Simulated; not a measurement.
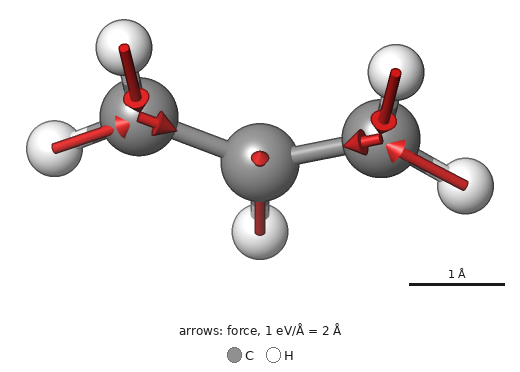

Starting geometry of C3H5 (charge −1) with the computed forces as red arrows. Style: ball-and-stick. Shown from a free direction.

It is one of the separated reactants of a reaction.

These are results of RKS PBE0-D4/def2-TZVPD, not measurements. Set-up: force threshold 0.005 eV/Å; at most 200 steps.

What follows when this structure is relaxed?

Answer. It isn't relaxed: the largest force vector, on H atoms, is 0.55 eV/Å. The atoms end up moving mostly along the starting forces (cosine between the two patterns 0.89). Over 2 geometry steps the energy falls by 0.035 eV. Largest force component: 0.55 eV/Å at the start, 0.0037 eV/Å at the end. The largest moves after the best rigid fit, 0.030 Å, are those of H atoms. By element the largest moves are H 0.030 Å, C 0.015 Å. Among the contacts that change: C–C 1.403 → 1.387 Å, C–H 1.114 → 1.098 Å.

Timing: the PBE0-D4/def2-TZVPD run behind this (8 atoms in its input) took 4 s on 2 threads of Intel Xeon 6975P-C. Launch command: `dft run in.yaml --threads 2 --pin off --events-out ev --progress --plain --max-ram 4352MiB`. The host was shared with other jobs. The program was a development build.
